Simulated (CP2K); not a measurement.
**PM6 run of AlSiPH3F (SMILES [F][Al]1[SiH2][PH]1)**

What is the vertical singlet–triplet gap of AlSiPH3F at PM6? 

The results are computed with CP2K 2026.2.

### 1 The structure to begin with

AlSiPH3F: 7 atoms, total charge 0, spin state singlet. SMILES: `[F][Al]1[SiH2][PH]1`. Geometry: a GFN2-xTB relaxation, a rough one for these elements and not checked as a minimum.

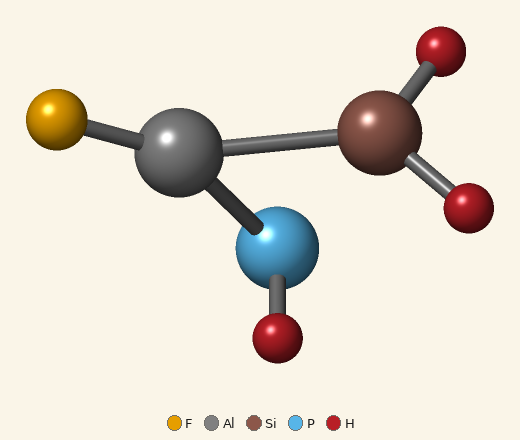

The structure, seen from a chosen angle (fluorine amber, aluminium grey, silicon brown, phosphorus blue, hydrogen red).

### 2 Energy and gradient at PM6

File job.inp:

```
&GLOBAL
   PROJECT job
   RUN_TYPE ENERGY_FORCE
   PRINT_LEVEL MEDIUM
&END GLOBAL

&FORCE_EVAL
   METHOD Quickstep
   &DFT
      # Quickstep
      &QS
         METHOD PM6
         EPS_DEFAULT 1.0E-10
         &SE
            &COULOMB
               CUTOFF [angstrom] 50
               RC_RANGE [angstrom] 0
            &END COULOMB
            &EXCHANGE
               CUTOFF [angstrom] 50
               RC_RANGE [angstrom] 0
            &END EXCHANGE
         &END SE
      &END QS
      # cluster boundary conditions
      &POISSON
         PERIODIC NONE
         POISSON_SOLVER ANALYTIC
      &END POISSON
      &SCF
         SCF_GUESS ATOMIC
         EPS_SCF 1.0E-07
         MAX_SCF 50
         &OT
            MINIMIZER DIIS
            PRECONDITIONER FULL_SINGLE_INVERSE
         &END OT
         &OUTER_SCF
            EPS_SCF 1.0E-07
            MAX_SCF 5
         &END OUTER_SCF
      &END SCF
      # extra output
      &PRINT
         &MOMENTS
            PERIODIC F
            REFERENCE COM
            MAX_MOMENT 1
         &END MOMENTS
         &MO_CUBES
            NLUMO 5
            NHOMO -1
            WRITE_CUBE F
         &END MO_CUBES
         &HIRSHFELD OFF
         &END HIRSHFELD
      &END PRINT
   &END DFT
   # structure
   &SUBSYS
      # box in angstrom
      &CELL
         ABC 14.8 16.8 15.5
         PERIODIC NONE
      &END CELL
      &COORD
         F     -0.539550    -2.985460     0.619760
         Al    -0.441230    -1.376430     0.233950
         Si     0.610870     0.742410     0.674910
         P     -1.151970     0.378080    -1.068880
         H      1.679350     1.482640    -0.034210
         H     -0.007270     1.769560     1.542000
         H     -0.150190    -0.010800    -1.967520
      &END COORD
      &TOPOLOGY
         &CENTER_COORDINATES
         &END CENTER_COORDINATES
      &END TOPOLOGY
   &END SUBSYS
   &PRINT
      &FORCES ON
      &END FORCES
   &END PRINT
&END FORCE_EVAL
```

The run is started by

```sh
$ OMP_NUM_THREADS=1 cp2k.psmp -i job.inp > job.out 2>&1
```

Output (excerpt; [...] marks lines left out):

```text
CP2K| version string:                                       CP2K version 2026.2
[...]
 GLOBAL| Method name                                                        CP2K
[...]
 GLOBAL| Run type                                                   ENERGY_FORCE
[...]
                             - Atoms:                                          7
[...]
                             - Spherical basis functions:                     34
[...]
 Number of electrons:                                                         22
[...]
     1 OT DIIS     0.80E-01    0.0     0.35605562       -24.5720994381 -2.46E+01
[...]
    13 OT DIIS     0.80E-01    0.0     0.00000010       -28.8089412416 -2.19E-12
  *** SCF run converged in    13 steps ***
  Core-core repulsion energy [eV]:                            840.47803599006409
  Core Hamiltonian energy [eV]:                             -1287.76327793631322
  Two-electron integral energy [eV]:                         -673.29183336175436
  Electronic energy [eV]:                                   -1624.40919461719022
  Total energy [eV]:                                         -783.93115862712636
  Atomic reference energy [eV]:                               777.07817286112413
  Heat of formation [kcal/mol]:                              -158.03361856919221
[...]
 SE_DIPOLE| Moment [Debye]         -2.29057761       0.61519034      -0.54529019
 SE_DIPOLE| Derivative [a.u.]       0.00000000       0.00000000       0.00000000
 *** WARNING in qs_scf_post_se.F:140 :: Printing of MO cube files not ***
 *** implemented for Semi-Empirical method.                           ***
 ENERGY| Total FORCE_EVAL ( QS ) energy [hartree]            -28.808941241636248
 FORCES| Atomic forces [hartree/bohr]
 FORCES|   Atom     x               y               z               |f|
 FORCES|      1 -1.80242666E-03  2.80383989E-02 -1.05077067E-02   2.99968741E-02
 FORCES|      2  6.32481100E-02  3.07956583E-02  6.28518813E-02   9.43348025E-02
 FORCES|      3 -1.37582350E-01 -8.91000234E-02 -1.05561150E-01   1.94963775E-01
 FORCES|      4  4.39581794E-02  4.85000094E-02  7.81008349E-02   1.01903449E-01
 FORCES|      5  1.38705282E-02 -8.66347338E-03 -1.85022906E-03   1.64581491E-02
 FORCES|      6 -3.22753450E-03 -3.15169541E-03  1.52491803E-02   1.59024420E-02
 FORCES|      7  2.15354936E-02 -6.41887432E-03 -3.82828101E-02   4.43909111E-02
 FORCES| Sum     2.28983499E-16 -1.04083409E-17  3.67761377E-16
 FORCES| Total atomic force                                       4.33347674E-16
[...]
```

Wall time 1.1 s (1 thread of Arm Neoverse N1, shared host); peak memory 0.14 GiB.

### 3 The triplet

File molecule.inp:

```
&FORCE_EVAL
 METHOD Quickstep
 &DFT
  CHARGE 0
  MULTIPLICITY 3
  UNRESTRICTED_KOHN_SHAM T
  &QS
   METHOD PM6
   EPS_DEFAULT 1.0E-10
   &SE
    &COULOMB
     CUTOFF [angstrom] 50
     RC_RANGE [angstrom] 0
    &END COULOMB
    &EXCHANGE
     CUTOFF [angstrom] 50
     RC_RANGE [angstrom] 0
    &END EXCHANGE
   &END SE
  &END QS
  &POISSON
   PERIODIC NONE
   POISSON_SOLVER ANALYTIC
  &END POISSON
  &SCF
   SCF_GUESS ATOMIC
   EPS_SCF 1.0E-07
   MAX_SCF 40
   &OT ON
    MINIMIZER DIIS
    PRECONDITIONER FULL_SINGLE_INVERSE
   &END OT
   &OUTER_SCF
    EPS_SCF 1.0E-07
    MAX_SCF 8
   &END OUTER_SCF
  &END SCF
  ! extra output
  &PRINT
   &MOMENTS
    PERIODIC F
    REFERENCE COM
    MAX_MOMENT 1
   &END MOMENTS
   &MO_CUBES
    NLUMO 5
    NHOMO -1
    WRITE_CUBE F
   &END MO_CUBES
   &HIRSHFELD OFF
   &END HIRSHFELD
  &END PRINT
 &END DFT
 &SUBSYS
  &CELL
   ABC [angstrom] 14.8 16.8 15.5
   PERIODIC NONE
  &END CELL
  &COORD
   F     -0.539550    -2.985460     0.619760
   Al    -0.441230    -1.376430     0.233950
   Si     0.610870     0.742410     0.674910
   P     -1.151970     0.378080    -1.068880
   H      1.679350     1.482640    -0.034210
   H     -0.007270     1.769560     1.542000
   H     -0.150190    -0.010800    -1.967520
  &END COORD
  &TOPOLOGY
   &CENTER_COORDINATES
   &END CENTER_COORDINATES
  &END TOPOLOGY
 &END SUBSYS
 &PRINT
  &FORCES ON
  &END FORCES
 &END PRINT
&END FORCE_EVAL

&GLOBAL
 PROJECT molecule
 RUN_TYPE ENERGY_FORCE
 PRINT_LEVEL MEDIUM
&END GLOBAL
```

The run is started by

```sh
$ OMP_NUM_THREADS=1 cp2k.psmp -i molecule.inp -o molecule.out
```

Output (excerpt; [...] marks lines left out):

```text
CP2K| version string:                                       CP2K version 2026.2
[...]
 GLOBAL| Method name                                                        CP2K
[...]
 GLOBAL| Run type                                                   ENERGY_FORCE
[...]
                             - Atoms:                                          7
[...]
                             - Spherical basis functions:                     34
[...]
 Number of electrons:                                                         12
[...]
     1 OT DIIS     0.80E-01    0.0     0.17327330       -24.6487050527 -2.46E+01
[...]
    19 OT DIIS     0.80E-01    0.0     0.00000007       -28.7261310277 -1.19E-11
  *** SCF run converged in    19 steps ***
  Core-core repulsion energy [eV]:                            840.47803599006409
  Core Hamiltonian energy [eV]:                             -1286.19545319372287
  Two-electron integral energy [eV]:                         -671.92072181074218
  Electronic energy [eV]:                                   -1622.15581409909373
  Total energy [eV]:                                         -781.67777810902987
  Atomic reference energy [eV]:                               777.07817286112413
  Heat of formation [kcal/mol]:                              -106.06942523104544
[...]
 SE_DIPOLE| Moment [Debye]          0.20461376       0.33185005       1.82943788
 SE_DIPOLE| Derivative [a.u.]       0.00000000       0.00000000       0.00000000
[...]
 ENERGY| Total FORCE_EVAL ( QS ) energy [hartree]            -28.726131027726524
 FORCES| Atomic forces [hartree/bohr]
 FORCES|   Atom     x               y               z               |f|
 FORCES|      1 -4.39907414E-03  1.56957158E-02 -1.32118178E-02   2.09823611E-02
 FORCES|      2  4.39630093E-02 -3.87712829E-03  7.22205443E-02   8.46379662E-02
 FORCES|      3 -1.06389493E-01 -6.48437752E-02 -9.50936078E-02   1.56736192E-01
 FORCES|      4  4.99908715E-02  6.16994142E-02  7.25366485E-02   1.07552175E-01
 FORCES|      5  3.85949952E-03 -4.51928333E-04 -7.96567102E-03   8.86295044E-03
 FORCES|      6 -8.70391765E-03 -2.85289150E-03  1.11931368E-02   1.44631769E-02
 FORCES|      7  2.16791049E-02 -5.36940664E-03 -3.96792330E-02   4.55330172E-02
 FORCES| Sum    -1.49186219E-16 -1.11022302E-16  1.17961196E-16
 FORCES| Total atomic force                                       2.20221078E-16
[...]
```

Wall time 2.6 s (1 thread of Arm Neoverse N1, shared host); peak memory 0.14 GiB.

### 4 Results

At PM6:

| quantity | value |
| --- | --- |
| singlet: total energy | -28.80894 Eh |
| singlet: dipole moment | 2.43 D |
| singlet: heat of formation at this unrelaxed shape | -158.0 kcal/mol |
| singlet: largest force on an atom | 10.025 eV/Å |
| triplet: total energy | -28.72613 Eh |
| triplet: dipole moment | 1.87 D |
| triplet: heat of formation at this unrelaxed shape | -106.1 kcal/mol |
| triplet: largest force on an atom | 8.060 eV/Å |
| vertical energy of the triplet above the singlet | 2.253 eV |

**Reading.** At this shape the triplet lies 2.25 eV (52 kcal/mol) above the singlet. The largest force (singlet) is 10.03 eV/Å: too large for a shape near rest, so the state or the gradient is in doubt.
